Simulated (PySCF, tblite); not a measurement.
# C₆H₁₄BFO: geometry, infrared bands and NMR shifts

Wanted: the infrared bands and NMR shifts of C₆H₁₄BFO (`[BH3-][O+]1CC[C@@H](CC)[C@@H]1F`), by calculation.

Computed with tblite 0.8.0 and PySCF 2.14.0, with density-fitted response routines of our own, on a single molecule in the gas phase. Atoms are numbered from 0 throughout.

**1. The molecule as given**

23 atoms, charge 0, multiplicity 1; geometry from: force field or distance geometry start.

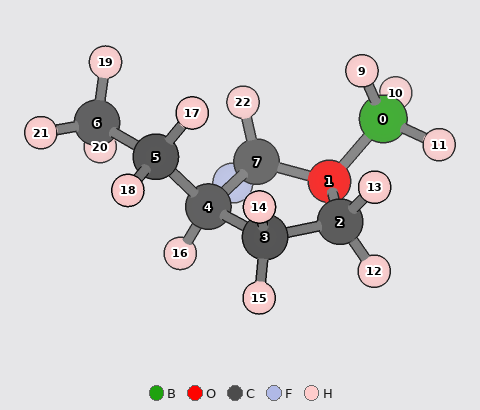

The starting geometry (boron green, oxygen red, carbon dark grey, fluorine light blue, hydrogen pink), atoms numbered.

**2. Relaxing the molecule with GFN2-xTB**

Job settings and geometry (Å):

```
{"job": {"kind": "relax", "xc": "GFN2-xTB", "basis": "xTB"}, "charge": 0, "multiplicity": 1}
B      2.340000     1.206400    -0.472400
O      1.516600     0.036000    -0.820100
C      1.686100    -0.848200     0.252600
C      0.341900    -1.339800     0.659700
C     -0.638900    -0.741700    -0.300800
C     -1.726500    -0.087400     0.518200
C     -2.757800     0.557400    -0.370800
C      0.202600     0.282600    -1.030500
F     -0.070700     0.079500    -2.383100
H      1.810700     1.887600     0.354200
H      2.595700     1.855800    -1.409900
H      3.335700     0.766500     0.036600
H      2.401900    -1.618900    -0.049800
H      2.170600    -0.304200     1.106400
H      0.104500    -0.986500     1.702900
H      0.341500    -2.440400     0.638800
H     -1.003700    -1.523900    -0.977500
H     -1.206500     0.663300     1.154200
H     -2.221700    -0.857300     1.172200
H     -2.724500     1.633500    -0.189300
H     -2.572900     0.313800    -1.427600
H     -3.768000     0.214400    -0.038600
H     -0.161100     1.278300    -0.756100
```

The run is started by

```console
OMP_NUM_THREADS=1 python probes_run.py task.json out
```

The driver reads the jobs from task.json and runs them one after another.

The program printed:

```text
step      E/eV     max force
  0    -816.21022    2.920
  1    -816.55349    1.727
  2    -816.73053    0.710
  3    -816.82335    0.693
  4    -816.89640    0.614
  5    -816.93940    0.510
  6    -816.97478    0.481
  7    -817.00576    0.396
  8    -817.03208    0.322
  9    -817.05316    0.314
 10    -817.07139    0.316
 11    -817.08602    0.286
 12    -817.09729    0.248
 13    -817.10766    0.310
 14    -817.11771    0.370
 15    -817.12582    0.271
 16    -817.13089    0.144
 17    -817.13392    0.100
 18    -817.13669    0.168
 19    -817.14008    0.196
 20    -817.14339    0.143
 21    -817.14574    0.121
 22    -817.14731    0.077
 23    -817.14856    0.076
 24    -817.14951    0.063
 25    -817.15023    0.050
 26    -817.15089    0.052
 27    -817.15167    0.054
 28    -817.15261    0.067
 29    -817.15363    0.071
 30    -817.15472    0.093
 31    -817.15603    0.097
 32    -817.15765    0.082
 33    -817.15941    0.106
 34    -817.16121    0.107
 35    -817.16328    0.142
 36    -817.16615    0.164
 37    -817.16991    0.140
 38    -817.17375    0.133
 39    -817.17740    0.127
 40    -817.18182    0.169
 41    -817.18855    0.263
 42    -817.18445    0.532
 43    -817.20403    0.273
 44    -817.21099    0.224
 45    -817.21760    0.340
 46    -817.22348    0.173
 47    -817.22650    0.165
 48    -817.23624    0.258
 49    -817.24301    0.160
 50    -817.25031    0.175
 51    -817.25705    0.179
 52    -817.26504    0.153
 53    -817.27060    0.129
 54    -817.27558    0.162
 55    -817.28021    0.154
 56    -817.28477    0.174
 57    -817.28947    0.165
 58    -817.29303    0.162
 59    -817.29554    0.137
 60    -817.29824    0.131
 61    -817.30304    0.154
 62    -817.30872    0.161
 63    -817.31414    0.157
 64    -817.31701    0.158
 65    -817.32022    0.112
 66    -817.32275    0.111
 67    -817.32694    0.131
 68    -817.32965    0.133
 69    -817.33345    0.131
 70    -817.33666    0.138
 71    -817.34004    0.130
 72    -817.34356    0.124
 73    -817.34769    0.133
 74    -817.35194    0.134
 75    -817.35566    0.121
 76    -817.35874    0.117
 77    -817.36135    0.130
 78    -817.36429    0.108
 79    -817.36732    0.113
 80    -817.37021    0.110
 81    -817.37297    0.127
 82    -817.37568    0.114
 83    -817.37822    0.108
 84    -817.38055    0.103
 85    -817.38273    0.109
 86    -817.38511    0.122
 87    -817.38765    0.118
 88    -817.38990    0.089
 89    -817.39155    0.080
 90    -817.39271    0.078
 91    -817.39364    0.072
 92    -817.39443    0.065
 93    -817.39507    0.063
 94    -817.39551    0.046
 95    -817.39581    0.037
 96    -817.39609    0.033
 97    -817.39632    0.029
 98    -817.39651    0.031
 99    -817.39669    0.035
100    -817.39689    0.036
101    -817.39711    0.038
102    -817.39736    0.037
103    -817.39769    0.046
104    -817.39815    0.050
105    -817.39877    0.057
106    -817.39953    0.068
107    -817.40043    0.060
108    -817.40145    0.064
109    -817.40242    0.056
110    -817.40317    0.088
111    -817.40373    0.076
112    -817.40438    0.051
113    -817.40495    0.036
114    -817.40536    0.037
115    -817.40579    0.043
116    -817.40604    0.028
117    -817.40623    0.028
118    -817.40641    0.030
119    -817.40660    0.033
120    -817.40677    0.028
121    -817.40690    0.025
122    -817.40698    0.021
123    -817.40704    0.017
124    -817.40708    0.017
125    -817.40714    0.019
126    -817.40722    0.018
127    -817.40731    0.017
128    -817.40737    0.018
129    -817.40743    0.019
130    -817.40750    0.016
131    -817.40758    0.016
132    -817.40766    0.014
133    -817.40773    0.019
134    -817.40779    0.024
135    -817.40785    0.024
136    -817.40793    0.021
137    -817.40801    0.017
138    -817.40807    0.016
139    -817.40815    0.016
140    -817.40824    0.018
141    -817.40835    0.020
142    -817.40849    0.022
143    -817.40864    0.027
144    -817.40880    0.028
145    -817.40896    0.025
146    -817.40908    0.028
147    -817.40919    0.027
148    -817.40929    0.020
149    -817.40938    0.020
150    -817.40945    0.016
151    -817.40950    0.013
152    -817.40954    0.014
153    -817.40958    0.015
154    -817.40963    0.016
155    -817.40969    0.018
156    -817.40977    0.018
157    -817.40986    0.023
158    -817.40996    0.024
159    -817.41006    0.023
160    -817.41017    0.026
161    -817.41030    0.023
162    -817.41042    0.020
163    -817.41051    0.015
164    -817.41057    0.014
165    -817.41060    0.011
166    -817.41063    0.011
167    -817.41064    0.007
```

Step by step: (not every step is listed)

```
step  energy from step 0 (eV)  largest force (eV/Å)
   0                   0.0000                2.9203
   1                  -0.3433                1.7269
   2                  -0.5203                0.7096
   3                  -0.6131                0.6929
   4                  -0.6862                0.6140
   5                  -0.7292                0.5103
   6                  -0.7646                0.4807
   7                  -0.7955                0.3960
   8                  -0.8219                0.3222
  23                  -0.9383                0.0760
  38                  -0.9635                0.1335
  53                  -1.0604                0.1294
  68                  -1.1194                0.1330
  83                  -1.1680                0.1076
  98                  -1.1863                0.0307
 113                  -1.1947                0.0362
 128                  -1.1971                0.0184
 143                  -1.1984                0.0271
 158                  -1.1997                0.0244
 162                  -1.2002                0.0203
 163                  -1.2003                0.0147
 164                  -1.2003                0.0144
 165                  -1.2004                0.0112
 166                  -1.2004                0.0111
 167                  -1.2004                0.0070
```

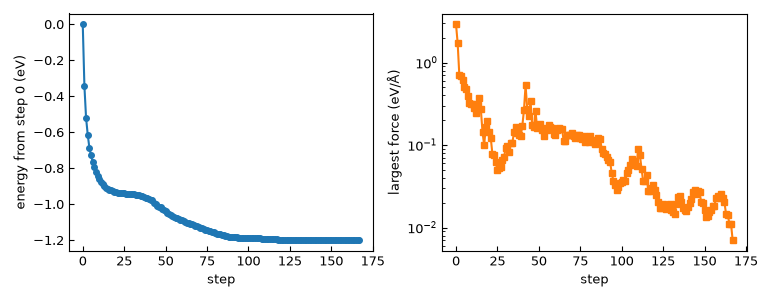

Energy and largest force along the relaxation.

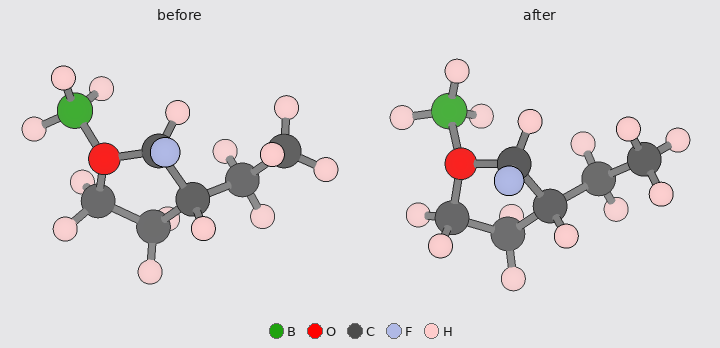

The geometry before (left) and after (right).

Distances of close pairs at the start and the end, largest changes first:

| bond | before (Å) | after (Å) | change (Å) |
| --- | --- | --- | --- |
| B0–O1 | 1.473 | 1.673 | +0.200 |
| C3–C4 | 1.497 | 1.539 | +0.041 |
| O1–C7 | 1.353 | 1.394 | +0.040 |
| C2–C3 | 1.488 | 1.526 | +0.038 |
| C3–H14 | 1.127 | 1.090 | -0.037 |
| C2–H13 | 1.122 | 1.087 | -0.035 |
| C5–H18 | 1.125 | 1.092 | -0.033 |
| C6–H21 | 1.117 | 1.087 | -0.031 |

The next job starts from the end point, and lists it.

**3. Vibrational analysis with GFN2-xTB**

Job settings and geometry (Å):

```
{"job": {"kind": "ir", "xc": "GFN2-xTB", "basis": "xTB"}, "charge": 0, "multiplicity": 1}
B      2.061087     1.482447     0.090812
O      1.613279     0.112200    -0.757932
C      1.791554    -1.116598    -0.047900
C      0.483062    -1.322096     0.709478
C     -0.564653    -0.708492    -0.235474
C     -1.623284     0.119147     0.493830
C     -2.765157     0.539878    -0.423664
C      0.292375     0.129761    -1.202621
F      0.275497    -0.453314    -2.453523
H      1.362252     1.534886     1.052492
H      1.874529     2.357301    -0.685179
H      3.202724     1.285957     0.330892
H      1.955188    -1.911632    -0.784919
H      2.665265    -1.012380     0.591175
H      0.507585    -0.767437     1.647293
H      0.292164    -2.371085     0.923197
H     -1.058442    -1.489753    -0.821708
H     -1.149103     1.001935     0.926929
H     -2.025952    -0.482501     1.311644
H     -2.402218     1.138942    -1.254957
H     -3.270388    -0.333747    -0.829732
H     -3.491722     1.129224     0.129437
H     -0.030395     1.164341    -1.340376
```

The program printed:

```text
mode    cm-1     km/mol
  1      50.2      2.86
  2     103.9      2.00
  3     137.5      4.70
  4     145.5      6.74
  5     177.5      3.39
  6     228.1      6.24
  7     236.5      0.74
  8     289.4      7.97
  9     330.2      3.87
 10     367.3     21.99
 11     395.6      3.34
 12     470.6     13.40
 13     563.9     11.92
 14     605.4      1.14
 15     699.7     20.16
 16     818.0     14.58
 17     854.2      1.89
 18     874.0     12.10
 19     894.7     30.32
 20     909.8      1.49
 21     949.4    135.26
 22     975.7     38.26
 23     985.3     83.21
 24    1000.1      9.12
 25    1024.1     30.51
 26    1082.1      8.31
 27    1090.0     30.71
 28    1107.4     31.71
 29    1130.1    198.82
 30    1139.7      3.04
 31    1147.4     18.97
 32    1178.7     14.81
 33    1187.3      4.66
 34    1234.6     18.81
 35    1237.3     11.17
 36    1240.8     34.16
 37    1249.9     14.23
 38    1255.4      4.68
 39    1270.2      4.17
 40    1293.7      5.18
 41    1300.7      5.51
 42    1326.5      1.97
 43    1351.8      0.99
 44    1420.6      3.11
 45    1451.6      1.83
 46    1473.6      4.03
 47    1486.3      0.51
 48    1501.2      4.55
 49    1502.0      2.94
 50    2461.3    225.38
 51    2522.8    174.49
 52    2532.6    202.62
 53    2931.5     22.35
 54    2954.2     11.75
 55    2976.7      9.10
 56    2980.1     25.64
 57    2992.8     14.42
 58    3012.2     19.79
 59    3032.9      6.80
 60    3034.4     13.65
 61    3036.4     47.71
 62    3044.9     36.66
 63    3050.8     23.45
```

The strongest bands and the atoms that carry them (share of the mass-weighted mode):

```
cm⁻¹  km/mol                        atoms
 949   135.3    C7 28 %, O1 23 %, C2 22 %
 976    38.3   C7 20 %, C4 16 %, H21 12 %
 985    83.2    C7 30 %, C2 12 %, O1 12 %
1130   198.8  H9 29 %, H10 25 %, H11 24 %
2461   225.4                      H9 92 %
2523   174.5                     H10 92 %
2533   202.6                     H11 91 %
3036    47.7                     H20 82 %
```

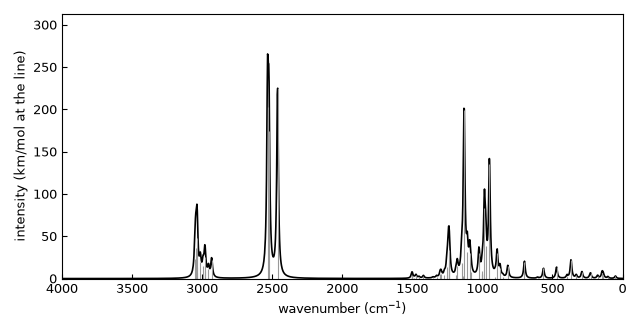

The infrared spectrum from these modes, unscaled. Lines are broadened to a width of 14 cm⁻¹ (Lorentzian).

**4. NMR shieldings: PBE0/pcSseg-1**

Same as in step 3 but for these lines:

```diff
@@ -1,2 +1,2 @@
-{"job": {"kind": "ir", "xc": "GFN2-xTB", "basis": "xTB"}, "charge": 0, "multiplicity": 1}
+{"job": {"kind": "nmr", "xc": "PBE0", "basis": "pcSseg-1"}, "charge": 0, "multiplicity": 1}
 B      2.061087     1.482447     0.090812
```

With the program's defaults for keys left out, this is: GIAO PBE0/pcSseg-1 NMR shielding, non-relativistic, gas phase.

The program printed:

```text
coarse grid: 18456 points
cycle   1  E = -436.2376259894  dE =  1.052e+00  |g| = 6.692e-01  |ddm| = 4.033e+00
cycle   2  E = -436.2026669681  dE =  3.496e-02  |g| = 8.558e-01  |ddm| = 1.015e+00
cycle   3  E = -436.3309468316  dE = -1.283e-01  |g| = 8.940e-02  |ddm| = 5.439e-01
cycle   4  E = -436.3322909923  dE = -1.344e-03  |g| = 3.580e-02  |ddm| = 8.990e-02
cycle   5  E = -436.3325551318  dE = -2.641e-04  |g| = 7.364e-03  |ddm| = 3.377e-02
cycle   6  E = -436.3325659538  dE = -1.082e-05  |g| = 2.806e-03  |ddm| = 7.457e-03
cycle   7  E = -436.3325673405  dE = -1.387e-06  |g| = 6.970e-04  |ddm| = 1.837e-03
final grid: 176480 points
cycle   8  E = -436.4059455439  dE = -7.290e-05  |g| = 1.513e-02  |ddm| = 4.538e-02
cycle   9  E = -436.4059077641  dE =  3.778e-05  |g| = 2.130e-02  |ddm| = 2.157e-02
cycle  10  E = -436.4059902934  dE = -8.253e-05  |g| = 1.869e-03  |ddm| = 1.268e-02
cycle  11  E = -436.4059910832  dE = -7.898e-07  |g| = 3.427e-04  |ddm| = 1.750e-03
cycle  12  E = -436.4059911030  dE = -1.977e-08  |g| = 1.553e-04  |ddm| = 3.801e-04
cycle  13  E = -436.4059911067  dE = -3.733e-09  |g| = 4.053e-05  |ddm| = 1.102e-04
cycle  14  E = -436.4059911070  dE = -2.677e-10  |g| = 6.850e-06  |ddm| = 3.186e-05
converged SCF energy = -436.4059911070

GIAO shielding tensors (ppm)
atom      isotropic    diamagn.    paramagn.     s11        s22        s33       span
  0 B       98.916     191.770     -92.853     62.922     80.390    153.437     90.515
  1 O      236.731     400.639    -163.908    169.654    226.684    313.855    144.202
  2 C      109.390     249.048    -139.657     58.430    101.155    168.587    110.157
  3 C      152.915     250.040     -97.125    122.063    158.311    178.369     56.307
  4 C      134.177     253.455    -119.279    116.505    134.956    151.070     34.565
  5 C      156.493     247.689     -91.196    142.107    156.306    171.065     28.958
  6 C      170.834     246.372     -75.538    158.682    166.588    187.232     28.550
  7 C       61.486     248.669    -187.184     40.482     66.164     77.811     37.328
  8 F      304.795     474.412    -169.617    200.248    339.480    374.657    174.409
  9 H       28.570      32.699      -4.129     24.247     25.854     35.610     11.362
 10 H       28.475      31.054      -2.579     24.977     26.116     34.332      9.354
 11 H       28.524      30.962      -2.437     25.424     25.761     34.388      8.964
 12 H       27.342      29.758      -2.415     22.758     25.572     33.696     10.938
 13 H       27.176      29.919      -2.743     22.742     26.114     32.672      9.931
 14 H       29.512      32.148      -2.635     25.800     28.376     34.361      8.561
 15 H       29.637      30.954      -1.317     25.375     27.057     36.480     11.105
 16 H       29.497      34.182      -4.685     26.865     28.152     33.474      6.609
 17 H       29.916      32.309      -2.393     25.140     30.417     34.192      9.052
 18 H       30.148      31.492      -1.344     24.357     30.331     35.755     11.398
 19 H       30.622      30.100       0.521     25.851     30.292     35.722      9.871
 20 H       30.699      29.039       1.660     26.545     28.494     37.057     10.513
 21 H       30.353      27.549       2.804     25.585     27.237     38.235     12.650
 22 H       25.777      32.534      -6.757     24.073     26.015     27.243      3.170
```

It took 91 s on 1 thread of Arm Neoverse N1, shared host; peak memory 1.1 GiB.

The references, computed at this level on geometries of the same kind, shield at (ppm): ¹H TMS 31.72, ¹³C TMS 186.9, ¹⁹F CFCl3 170.9, ¹⁷O H2O 336.1, ¹¹B BF3·OEt2 100.1. Their shielding less the atom's gives the shift. The references are single molecules in the gas phase, so shifts against H2O, NH3, PH3, H3PO4 or CFCl3 are not on the usual liquid scales and can be off by tens of ppm. Atoms listed in one row are averaged.

```csv
atoms,environment,σ (ppm),δ (ppm),δ scaled to CDCl3
C7,sp3 CH bonded to F and O,61.5,125.4,120.5
C2,sp3 CH2 bonded to O,109.4,77.5,73.8
C4,sp3 CH in a ring,134.2,52.7,49.6
C3,sp3 CH2 in a ring,152.9,34.0,31.3
C5,sp3 CH2,156.5,30.4,27.8
C6,methyl carbon,170.8,16.1,13.8
H22,hydrogen on an sp3 CH bonded to F and O,25.78,5.94,5.71
H13,hydrogen on an sp3 CH2 bonded to O,27.18,4.54,4.39
H12,hydrogen on an sp3 CH2 bonded to O,27.34,4.37,4.23
"H9, H10, H11",hydrogen on a boron bonded to O,28.52,3.19,–
H16,hydrogen on an sp3 CH in a ring,29.50,2.22,2.20
H14,hydrogen on an sp3 CH2 in a ring,29.51,2.20,2.18
H15,hydrogen on an sp3 CH2 in a ring,29.64,2.08,2.07
H17,hydrogen on an sp3 CH2,29.92,1.80,1.80
H18,hydrogen on an sp3 CH2,30.15,1.57,1.58
"H19, H20, H21",hydrogen on a methyl carbon,30.56,1.16,1.20
B0,"boron bonded to O, 3 H",98.9,1.2,–
O1,donor oxygen of a Lewis adduct,236.7,99.3,–
F8,fluorine on an sp3 carbon,304.8,-133.8,–
```

The scaled column applies a straight-line fit of computed shieldings to shifts measured in CDCl3, and one for carbons that bear F (root-mean-square error 0.16 ppm for H, 1.9 ppm for C).

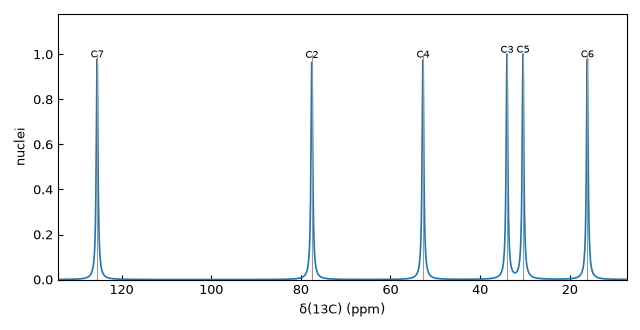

¹³C lines at the computed shifts, without couplings. Lines are broadened to a width of 0.44 ppm (Lorentzian).

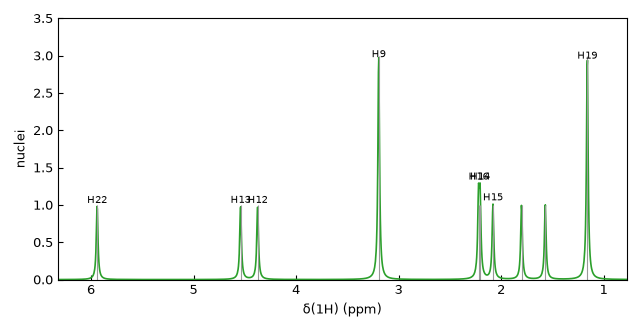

¹H lines at the computed shifts, without couplings. Lines are broadened to a width of 0.02 ppm (Lorentzian).

Charges from the same density, by scheme (e):

```
atoms  Mulliken    IAO  Hirshfeld  ESP fit
   B0     -0.03  -0.31      -0.06    -0.03
   O1     -0.51  -0.18       0.01    -0.12
   C2      0.05  -0.07       0.03    -0.09
   C3     -0.16  -0.28      -0.07    -0.11
   C4     -0.39  -0.14      -0.03    -0.06
   C5     -0.23  -0.25      -0.06     0.09
   C6     -0.26  -0.42      -0.11    -0.39
   C7      0.53   0.35       0.15     0.32
   F8     -0.32  -0.32      -0.11    -0.26
```

IAO charges:

B0 -0.31; O1 -0.18; C2 -0.07; C3 -0.28; C4 -0.14; C5 -0.25; C6 -0.42; C7 0.35; F8 -0.32; H9 -0.03; H10 -0.01; H11 -0.01; H12 0.16; H13 0.18; H14 0.15; H15 0.15; H16 0.15; H17 0.14; H18 0.14; H19 0.14; H20 0.14; H21 0.15; H22 0.17

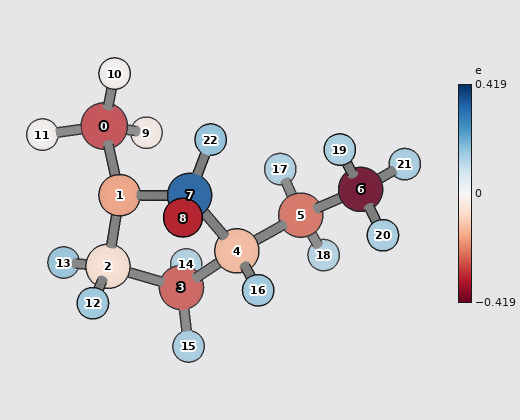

IAO charges, as colours on the atoms.

Mayer bond orders: B0–O1 0.42, O1–C2 0.81, C2–C3 1.06, C3–C4 1.00, C4–C5 1.00, C5–C6 1.06, C4–C7 0.98, C7–F8 0.90, C7–O1 0.85.

Ring of atoms O1, C2, C3, C4, C7: NICS(0) -7.0, NICS(1) -3.6, NICS(1)zz -5.2 ppm (means of both faces).

**5. Outcome**

| quantity | value |
| --- | --- |
| strongest single infrared mode (GFN2-xTB) | 2461 cm⁻¹, 225 km/mol |
| zero-point energy (GFN2-xTB) | 122.0 kcal/mol |
| ¹³C shifts against TMS (PBE0/pcSseg-1) | 125.4, 77.5, 52.7, 34.0, 30.4, 16.1 ppm |
| ¹H shifts against TMS (PBE0/pcSseg-1, means over atoms taken as alike) | 5.94, 4.54, 4.37, 3.19, 2.22, 2.20, 2.08, 1.80, 1.57, 1.16 ppm |
| ¹¹B shifts against BF3·OEt2 (PBE0/pcSseg-1) | 1.2 ppm |
| ¹⁷O shifts against H2O (PBE0/pcSseg-1) | 99.3 ppm |
| ¹⁹F shifts against CFCl3 (PBE0/pcSseg-1) | -133.8 ppm |

What this shows: Over 167 steps the energy fell by 1.200 eV; of the close pairs, B0–O1 changed most, 1.473 to 1.673 Å. No mode is imaginary among the 63: a minimum at this level. The strongest single mode, at 2461 cm⁻¹, moves mainly H9. GFN2-xTB is a fitted tight-binding method: band positions and strengths are rough. Its intensities can rank the bands wrongly. The most deshielded hydrogen is H22 (hydrogen on an sp3 CH bonded to F and O), at 5.94 ppm: its carbon carries F and O, hence the downfield position. At PBE0/pcSseg-1: The widest tensor belongs to F8: span 174 ppm, with a paramagnetic part of -170 ppm.
